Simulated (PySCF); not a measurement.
**CH6AsB: core binding energies at several levels of theory**

How much do the core binding energies of CH6AsB (`CB[AsH2]`) depend on the level of theory, and what does each level cost?

Programs: PySCF 2.14.0, with density-fitted response routines of our own. Each step states its level of theory. These are calculated values for one molecule in the gas phase, unless marked as measured. Atoms are numbered from 0 throughout.

## 1. Starting geometry

9 atoms, charge 0, multiplicity 1; geometry from: GFN2-xTB. The atoms were then displaced at random by about 0.01 Å, so the start is not that level's minimum.

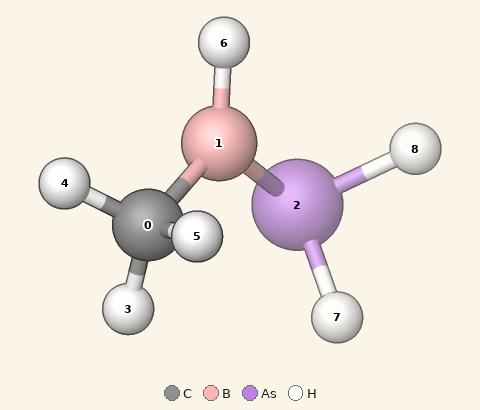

The starting geometry (carbon grey, boron pink, arsenic purple, hydrogen white), atoms numbered; sticks join atoms by distance.

## 2. Geometry optimisation at PBE0-D3(BJ)/def2-SVP

The job: settings as JSON, then the geometry in Å.

```
{"job": {"xc": "PBE0", "basis": "def2-SVP", "d3": "d3bj", "grid": 1, "shake": 0.01, "kind": "geom"}, "charge": 0, "multiplicity": 1}
C     -1.174880    -0.412050    -0.161080
B     -0.068400     0.662960     0.100010
As     1.790680     0.412920    -0.557600
H     -0.908940    -1.139440    -0.913930
H     -2.149370     0.058490    -0.456100
H     -1.390970    -0.913820     0.767410
H     -0.342900     1.658000     0.663220
H      1.872860    -1.055840    -0.281330
H      2.429750     0.711630     0.805670
```

Run with:

```bash
OMP_NUM_THREADS=1 python probes_run.py task.json out
```

The driver reads the jobs from task.json and runs them one after another.

Log:

```text
step   0  E = -2301.74090192  max force = 0.026821
step   1  E = -2301.74451568  max force = 0.004539
step   2  E = -2301.74469074  max force = 0.001114
step   3  E = -2301.74472053  max force = 0.000471
step   4  E = -2301.74473371  max force = 0.000639
step   5  E = -2301.74473960  max force = 0.000307
optimisation converged
```

Run time: 23 s. Hardware: 1 thread of Arm Neoverse N1, shared host; peak memory 0.37 GiB.

Along the way:

```
step  energy from step 0 (eV)  largest force component (eV/Å)
   0                   0.0000                          1.3792
   1                  -0.0983                          0.2334
   2                  -0.1031                          0.0573
   3                  -0.1039                          0.0242
   4                  -0.1043                          0.0329
   5                  -0.1044                          0.0158
```

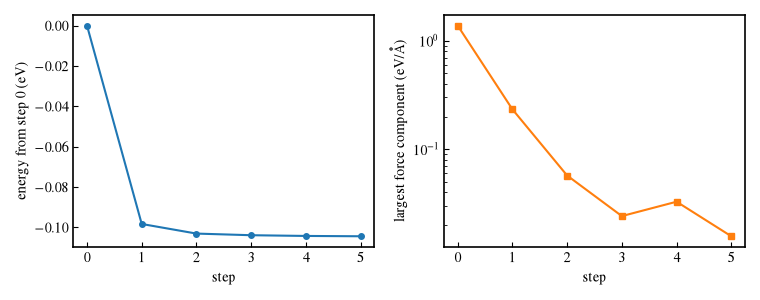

Energy and largest force along the relaxation.

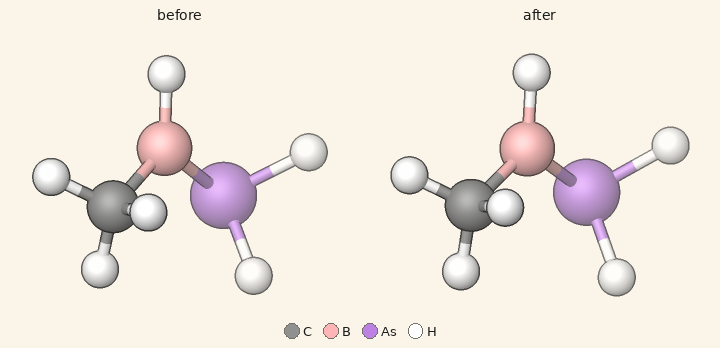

Before and after, at one scale.

Distances of close pairs at the start and the end, largest changes first:

```
  bond  before (Å)  after (Å)  change (Å)
 B1–H6       1.176      1.212      +0.036
 C0–H5       1.077      1.108      +0.031
As2–H7       1.497      1.519      +0.022
 C0–H3       1.080      1.099      +0.019
 C0–H4       1.122      1.103      -0.019
As2–H8       1.535      1.517      -0.018
B1–As2       1.988      2.005      +0.017
 C0–B1       1.565      1.559      -0.006
```

The end geometry stands in the next job.

```
                         at the end point                 value
  point group (found at 0.08 Å tolerance)                    C1
rotational constants (GHz, main isotopes)  30.270, 3.269, 3.073
                        dipole moment (D)                  1.14
```

## 3. Core holes by ΔSCF: SCAN, X2C

The job: settings as JSON, then the geometry in Å.

```
{"job": {"kind": "xps"}, "charge": 0, "multiplicity": 1}
C     -1.217297    -0.413394    -0.187253
B     -0.084992     0.605381     0.144130
As     1.798891     0.424014    -0.517141
H     -0.954522    -1.221892    -0.883974
H     -2.137487     0.088965    -0.529372
H     -1.490297    -0.880246     0.780007
H     -0.346721     1.619650     0.753161
H      1.965082    -1.074802    -0.337388
H      2.526942     0.835031     0.748371
```

Method: delta-SCF UKS SCAN, pcX-2 on the ionised atom, pcseg-1 elsewhere, spin-free X2C.

Log:

```text
ground state, core basis on atom 0 (C), 116 functions
  cycle   1  E = -2321.91405691  |g| = 3.86e-01
  cycle   2  E = -2321.88845437  |g| = 4.93e-01
  cycle   3  E = -2321.95367669  |g| = 4.16e-02
  cycle   4  E = -2321.95404096  |g| = 2.85e-02
  cycle   5  E = -2321.95434796  |g| = 4.89e-03
  cycle   6  E = -2321.95435345  |g| = 2.08e-03
  cycle   7  E = -2321.95435704  |g| = 3.99e-04
  E(ground) = -2321.85740625 Eh
hole in C 1s of atom 0
  cycle   1  E = -2310.72425645  |g| = 1.50e+00
  cycle   2  E = -2310.04036282  |g| = 1.75e+00
  cycle   3  E = -2311.18506422  |g| = 3.94e-01
  cycle   4  E = -2311.19425314  |g| = 3.36e-01
  cycle   5  E = -2311.28276144  |g| = 5.60e-02
  cycle   6  E = -2311.28488527  |g| = 1.23e-02
  cycle   7  E = -2311.28499683  |g| = 5.06e-03
  cycle   8  E = -2311.28502299  |g| = 1.25e-03
  cycle   9  E = -2311.28502331  |g| = 6.17e-04
  cycle  10  E = -2311.28502208  |g| = 2.21e-04
  E(ion) = -2311.18708466 Eh   <S^2> = 0.7667   hole on atom = 1.000   binding energy = 290.354 eV
ground state, core basis on atom 1 (B), 116 functions
  cycle   1  E = -2321.94639082  |g| = 4.90e-02
  cycle   2  E = -2321.94609151  |g| = 3.71e-02
  cycle   3  E = -2321.94641687  |g| = 2.10e-02
  cycle   4  E = -2321.94659251  |g| = 2.01e-03
  cycle   5  E = -2321.94659526  |g| = 3.66e-04
  E(ground) = -2321.85190310 Eh
hole in B 1s of atom 1
  cycle   1  E = -2314.32001126  |g| = 1.16e+00
  cycle   2  E = -2312.54077059  |g| = 1.94e+00
  cycle   3  E = -2314.55628840  |g| = 4.90e-01
  cycle   4  E = -2314.61413193  |g| = 4.10e-01
  cycle   5  E = -2314.74605513  |g| = 7.06e-02
  cycle   6  E = -2314.74985581  |g| = 4.03e-02
  cycle   7  E = -2314.75113136  |g| = 1.94e-02
  cycle   8  E = -2314.75158215  |g| = 1.09e-02
  cycle   9  E = -2314.75182846  |g| = 8.91e-03
  cycle  10  E = -2314.75198873  |g| = 6.29e-03
  cycle  11  E = -2314.75202200  |g| = 2.25e-03
  cycle  12  E = -2314.75202585  |g| = 1.12e-03
  cycle  13  E = -2314.75202646  |g| = 1.67e-04
  E(ion) = -2314.65695082 Eh   <S^2> = 0.9679   hole on atom = 1.000   binding energy = 195.785 eV
```

Wall time 12 s (1 thread of Arm Neoverse N1, shared host); peak memory 0.37 GiB.

Binding energies by hole, beside the orbital energy of the ground state; the difference holds orbital relaxation and, for a density functional, its self-interaction error:

```
     hole  stands for                environment          ΔSCF (eV)  −ε (eV)   ⟨S²⟩
C1s on C0          C0  methyl carbon bonded to B             290.35    273.2  0.767
B1s on B1          B1   boron bonded to C, As, H  195.78 (doubtful)    180.6  0.968
```

Doubtful: the ion did not converge, its hole moved, or its ⟨S²⟩ is well above 0.75.

## 4. Core-electron binding energies: B3LYP, X2C

The job, as its differences from that of step 3:

```diff
@@ -1,2 +1,2 @@
-{"job": {"kind": "xps"}, "charge": 0, "multiplicity": 1}
+{"job": {"kind": "xps", "xc": "B3LYP"}, "charge": 0, "multiplicity": 1}
 C     -1.217297    -0.413394    -0.187253
```

Method: delta-SCF UKS B3LYP, pcX-2 on the ionised atom, pcseg-1 elsewhere, spin-free X2C.

Log:

```text
ground state, core basis on atom 0 (C), 116 functions
  cycle   1  E = -2321.74691837  |g| = 3.42e-01
  cycle   2  E = -2321.73764464  |g| = 3.97e-01
  cycle   3  E = -2321.77962050  |g| = 2.77e-02
  cycle   4  E = -2321.77980275  |g| = 1.70e-02
  cycle   5  E = -2321.77990032  |g| = 2.62e-03
  cycle   6  E = -2321.77990374  |g| = 8.55e-04
  cycle   7  E = -2321.77990304  |g| = 1.47e-04
  E(ground) = -2321.78278907 Eh
hole in C 1s of atom 0
  cycle   1  E = -2310.55316349  |g| = 1.51e+00
  cycle   2  E = -2310.08563601  |g| = 1.66e+00
  cycle   3  E = -2311.06115953  |g| = 2.87e-01
  cycle   4  E = -2311.08491782  |g| = 1.65e-01
  cycle   5  E = -2311.10560093  |g| = 2.72e-02
  cycle   6  E = -2311.10612018  |g| = 4.09e-03
  cycle   7  E = -2311.10613052  |g| = 1.61e-03
  cycle   8  E = -2311.10613327  |g| = 5.64e-04
  cycle   9  E = -2311.10613389  |g| = 2.17e-04
  E(ion) = -2311.10901272 Eh   <S^2> = 0.7593   hole on atom = 1.000   binding energy = 290.448 eV
ground state, core basis on atom 1 (B), 116 functions
  cycle   1  E = -2321.77410116  |g| = 3.19e-02
  cycle   2  E = -2321.77409484  |g| = 9.66e-03
  cycle   3  E = -2321.77409229  |g| = 9.36e-03
  cycle   4  E = -2321.77412513  |g| = 7.66e-04
  cycle   5  E = -2321.77412595  |g| = 1.50e-04
  E(ground) = -2321.77719640 Eh
hole in B 1s of atom 1
  cycle   1  E = -2314.13361008  |g| = 1.16e+00
  cycle   2  E = -2312.53145093  |g| = 1.88e+00
  cycle   3  E = -2314.40663983  |g| = 4.57e-01
  cycle   4  E = -2314.51914018  |g| = 2.49e-01
  cycle   5  E = -2314.56509424  |g| = 4.71e-02
  cycle   6  E = -2314.56660075  |g| = 1.86e-02
  cycle   7  E = -2314.56686091  |g| = 5.84e-03
  cycle   8  E = -2314.56693663  |g| = 3.37e-03
  cycle   9  E = -2314.56701085  |g| = 2.38e-03
  cycle  10  E = -2314.56709003  |g| = 2.92e-03
  cycle  11  E = -2314.56707607  |g| = 1.83e-03
  cycle  12  E = -2314.56706173  |g| = 5.04e-04
  cycle  13  E = -2314.56706184  |g| = 2.94e-04
  E(ion) = -2314.57004561 Eh   <S^2> = 0.8248   hole on atom = 1.000   binding energy = 196.117 eV
```

Run time: 14 s. Hardware: 1 thread of Arm Neoverse N1, shared host; peak memory 0.45 GiB.

The holes in one table. −ε is the ground-state orbital energy:

```
     hole  stands for                environment  ΔSCF (eV)  −ε (eV)   ⟨S²⟩
C1s on C0          C0  methyl carbon bonded to B     290.45    276.6  0.759
B1s on B1          B1   boron bonded to C, As, H     196.12    184.2  0.825
```

## 5. Core holes by ΔSCF: PBE0, X2C

The job, as its differences from that of step 4:

```diff
@@ -1,2 +1,2 @@
-{"job": {"kind": "xps", "xc": "B3LYP"}, "charge": 0, "multiplicity": 1}
+{"job": {"kind": "xps", "xc": "PBE0"}, "charge": 0, "multiplicity": 1}
 C     -1.217297    -0.413394    -0.187253
```

With the program's defaults for keys left out, this is: delta-SCF UKS PBE0, pcX-2 on the ionised atom, pcseg-1 elsewhere, spin-free X2C.

Log:

```text
ground state, core basis on atom 0 (C), 116 functions
  cycle   1  E = -2321.33127036  |g| = 3.01e-01
  cycle   2  E = -2321.33034830  |g| = 3.17e-01
  cycle   3  E = -2321.35711381  |g| = 2.26e-02
  cycle   4  E = -2321.35723171  |g| = 1.36e-02
  cycle   5  E = -2321.35729751  |g| = 1.95e-03
  cycle   6  E = -2321.35729984  |g| = 6.91e-04
  cycle   7  E = -2321.35730027  |g| = 1.12e-04
  E(ground) = -2321.35980570 Eh
hole in C 1s of atom 0
  cycle   1  E = -2310.15108123  |g| = 1.51e+00
  cycle   2  E = -2309.82749261  |g| = 1.53e+00
  cycle   3  E = -2310.66697704  |g| = 2.64e-01
  cycle   4  E = -2310.69154433  |g| = 1.26e-01
  cycle   5  E = -2310.70330907  |g| = 2.23e-02
  cycle   6  E = -2310.70365455  |g| = 3.39e-03
  cycle   7  E = -2310.70366302  |g| = 1.50e-03
  cycle   8  E = -2310.70366884  |g| = 5.65e-04
  cycle   9  E = -2310.70367050  |g| = 1.90e-04
  E(ion) = -2310.70616991 Eh   <S^2> = 0.7622   hole on atom = 1.000   binding energy = 289.900 eV
ground state, core basis on atom 1 (B), 116 functions
  cycle   1  E = -2321.35166629  |g| = 4.50e-02
  cycle   2  E = -2321.35166566  |g| = 1.04e-02
  cycle   3  E = -2321.35167246  |g| = 9.71e-03
  cycle   4  E = -2321.35170099  |g| = 4.56e-04
  cycle   5  E = -2321.35170219  |g| = 9.23e-05
  E(ground) = -2321.35439240 Eh
hole in B 1s of atom 1
  cycle   1  E = -2313.73405812  |g| = 1.16e+00
  cycle   2  E = -2312.32478105  |g| = 1.78e+00
  cycle   3  E = -2314.01074271  |g| = 4.50e-01
  cycle   4  E = -2314.13534868  |g| = 2.00e-01
  cycle   5  E = -2314.16471165  |g| = 4.13e-02
  cycle   6  E = -2314.16597805  |g| = 1.54e-02
  cycle   7  E = -2314.16628543  |g| = 7.51e-03
  cycle   8  E = -2314.16648162  |g| = 5.85e-03
  cycle   9  E = -2314.16675282  |g| = 4.67e-03
  cycle  10  E = -2314.16685069  |g| = 3.53e-03
  cycle  11  E = -2314.16685897  |g| = 4.01e-04
  E(ion) = -2314.16946524 Eh   <S^2> = 0.9026   hole on atom = 1.000   binding energy = 195.512 eV
```

Run time: 13 s. Hardware: 1 thread of Arm Neoverse N1, shared host; peak memory 0.45 GiB.

Binding energies by hole, beside the orbital energy of the ground state; the difference holds orbital relaxation and, for a density functional, its self-interaction error:

```
     hole  stands for                environment          ΔSCF (eV)  −ε (eV)   ⟨S²⟩
C1s on C0          C0  methyl carbon bonded to B             289.90    278.0  0.762
B1s on B1          B1   boron bonded to C, As, H  195.51 (doubtful)    185.2  0.903
```

Doubtful: the ion did not converge, its hole moved, or its ⟨S²⟩ is well above 0.75.

## 6. X-ray photoelectron lines: PBE, X2C

The job, as its differences from that of step 5:

```diff
@@ -1,2 +1,2 @@
-{"job": {"kind": "xps", "xc": "PBE0"}, "charge": 0, "multiplicity": 1}
+{"job": {"kind": "xps", "xc": "PBE"}, "charge": 0, "multiplicity": 1}
 C     -1.217297    -0.413394    -0.187253
```

Level: delta-SCF UKS PBE, pcX-2 on the ionised atom, pcseg-1 elsewhere, spin-free X2C.

Log:

```text
ground state, core basis on atom 0 (C), 116 functions
  cycle   1  E = -2321.22955140  |g| = 4.30e-01
  cycle   2  E = -2321.16495952  |g| = 6.39e-01
  cycle   3  E = -2321.28146628  |g| = 6.14e-02
  cycle   4  E = -2321.28257370  |g| = 3.57e-02
  cycle   5  E = -2321.28305966  |g| = 6.60e-03
  cycle   6  E = -2321.28307457  |g| = 1.66e-03
  cycle   7  E = -2321.28307594  |g| = 4.34e-04
  E(ground) = -2321.28643616 Eh
hole in C 1s of atom 0
  cycle   1  E = -2310.08835178  |g| = 1.52e+00
  cycle   2  E = -2308.99393935  |g| = 2.01e+00
  cycle   3  E = -2310.49567513  |g| = 4.55e-01
  cycle   4  E = -2310.43919230  |g| = 5.03e-01
  cycle   5  E = -2310.64021599  |g| = 6.30e-02
  cycle   6  E = -2310.64287465  |g| = 2.32e-02
  cycle   7  E = -2310.64334175  |g| = 6.13e-03
  cycle   8  E = -2310.64337609  |g| = 8.15e-04
  cycle   9  E = -2310.64337659  |g| = 2.82e-04
  E(ion) = -2310.64673220 Eh   <S^2> = 0.7600   hole on atom = 1.000   binding energy = 289.521 eV
ground state, core basis on atom 1 (B), 116 functions
  cycle   1  E = -2321.27718923  |g| = 5.55e-02
  cycle   2  E = -2321.27713172  |g| = 1.58e-02
  cycle   3  E = -2321.27700715  |g| = 2.36e-02
  cycle   4  E = -2321.27721845  |g| = 2.46e-03
  cycle   5  E = -2321.27722113  |g| = 3.31e-04
  E(ground) = -2321.28083209 Eh
hole in B 1s of atom 1
  cycle   1  E = -2313.67349142  |g| = 1.17e+00
  cycle   2  E = -2311.59000435  |g| = 2.09e+00
  cycle   3  E = -2313.90553774  |g| = 5.05e-01
  cycle   4  E = -2313.85103501  |g| = 5.60e-01
  cycle   5  E = -2314.10449629  |g| = 8.44e-02
  cycle   6  E = -2314.10888828  |g| = 6.04e-02
  cycle   7  E = -2314.11133139  |g| = 2.34e-02
  cycle   8  E = -2314.11177687  |g| = 8.13e-03
  cycle   9  E = -2314.11185066  |g| = 3.19e-03
  cycle  10  E = -2314.11186493  |g| = 2.36e-03
  cycle  11  E = -2314.11187304  |g| = 2.85e-04
  E(ion) = -2314.11537145 Eh   <S^2> = 0.8585   hole on atom = 1.000   binding energy = 194.982 eV
```

Wall time 7.3 s (1 thread of Arm Neoverse N1, shared host); peak memory 0.45 GiB.

The holes in one table. −ε is the ground-state orbital energy:

```
     hole  stands for                environment          ΔSCF (eV)  −ε (eV)   ⟨S²⟩
C1s on C0          C0  methyl carbon bonded to B             289.52    268.7  0.760
B1s on B1          B1   boron bonded to C, As, H  194.98 (doubtful)    177.5  0.858
```

Doubtful: the ion did not converge, its hole moved, or its ⟨S²⟩ is well above 0.75.

## 7. Core holes by ΔSCF: HF, X2C

The job, as its differences from that of step 6:

```diff
@@ -1,2 +1,2 @@
-{"job": {"kind": "xps", "xc": "PBE"}, "charge": 0, "multiplicity": 1}
+{"job": {"kind": "xps", "xc": "HF"}, "charge": 0, "multiplicity": 1}
 C     -1.217297    -0.413394    -0.187253
```

Method: delta-SCF UKS HF, pcX-2 on the ionised atom, pcseg-1 elsewhere, spin-free X2C.

Log:

```text
ground state, core basis on atom 0 (C), 116 functions
  cycle   1  E = -2319.45393096  |g| = 2.77e-01
  cycle   2  E = -2319.48852323  |g| = 8.16e-02
  cycle   3  E = -2319.49192095  |g| = 2.86e-02
  cycle   4  E = -2319.49233240  |g| = 5.20e-03
  cycle   5  E = -2319.49235768  |g| = 1.85e-03
  cycle   6  E = -2319.49236124  |g| = 5.94e-04
  cycle   7  E = -2319.49236164  |g| = 1.82e-04
  E(ground) = -2319.49236164 Eh
hole in C 1s of atom 0
  cycle   1  E = -2308.27668549  |g| = 1.49e+00
  cycle   2  E = -2308.64710136  |g| = 7.28e-01
  cycle   3  E = -2308.82142758  |g| = 9.55e-02
  cycle   4  E = -2308.82521425  |g| = 1.92e-02
  cycle   5  E = -2308.82575509  |g| = 1.16e-02
  cycle   6  E = -2308.82607627  |g| = 4.06e-03
  cycle   7  E = -2308.82611472  |g| = 1.25e-03
  cycle   8  E = -2308.82611759  |g| = 3.82e-04
  E(ion) = -2308.82611759 Eh   <S^2> = 0.7822   hole on atom = 1.000   binding energy = 290.243 eV
ground state, core basis on atom 1 (B), 116 functions
  cycle   1  E = -2319.48725541  |g| = 2.26e-02
  cycle   2  E = -2319.48731585  |g| = 3.35e-03
  cycle   3  E = -2319.48731894  |g| = 1.17e-03
  cycle   4  E = -2319.48731937  |g| = 2.11e-04
  E(ground) = -2319.48731937 Eh
hole in B 1s of atom 1
  cycle   1  E = -2311.86243490  |g| = 1.15e+00
  cycle   2  E = -2311.99704792  |g| = 7.24e-01
  cycle   3  E = -2312.25789647  |g| = 1.85e-01
  cycle   4  E = -2312.27866448  |g| = 2.93e-02
  cycle   5  E = -2312.28043125  |g| = 1.70e-02
  cycle   6  E = -2312.28127823  |g| = 9.27e-03
  cycle   7  E = -2312.28164746  |g| = 6.21e-03
  cycle   8  E = -2312.28183477  |g| = 5.48e-03
  cycle   9  E = -2312.28206698  |g| = 5.07e-03
  cycle  10  E = -2312.28238655  |g| = 4.73e-03
  cycle  11  E = -2312.28291890  |g| = 4.31e-03
  cycle  12  E = -2312.28338077  |g| = 4.01e-03
  cycle  13  E = -2312.28354703  |g| = 3.41e-03
  cycle  14  E = -2312.28401420  |g| = 5.07e-03
  cycle  15  E = -2312.28400422  |g| = 3.04e-03
  cycle  16  E = -2312.28442104  |g| = 5.07e-03
  cycle  17  E = -2312.28446723  |g| = 3.70e-03
  cycle  18  E = -2312.28461707  |g| = 3.35e-03
  cycle  19  E = -2312.28466961  |g| = 1.02e-03
  cycle  20  E = -2312.28469272  |g| = 1.85e-03
  cycle  21  E = -2312.28470038  |g| = 4.51e-04
  E(ion) = -2312.28470038 Eh   <S^2> = 1.3428   hole on atom = 1.000   binding energy = 195.993 eV
```

Wall time 8.1 s (1 thread of Arm Neoverse N1, shared host); peak memory 0.45 GiB.

Binding energies by hole, beside the orbital energy of the ground state; the difference holds orbital relaxation and, for a density functional, its self-interaction error:

```
     hole  stands for                environment          ΔSCF (eV)  −ε (eV)   ⟨S²⟩
C1s on C0          C0  methyl carbon bonded to B             290.24    305.2  0.782
B1s on B1          B1   boron bonded to C, As, H  195.99 (doubtful)    207.5  1.343
```

Doubtful: the ion did not converge, its hole moved, or its ⟨S²⟩ is well above 0.75.

(Part 1 of 2 ends here.)
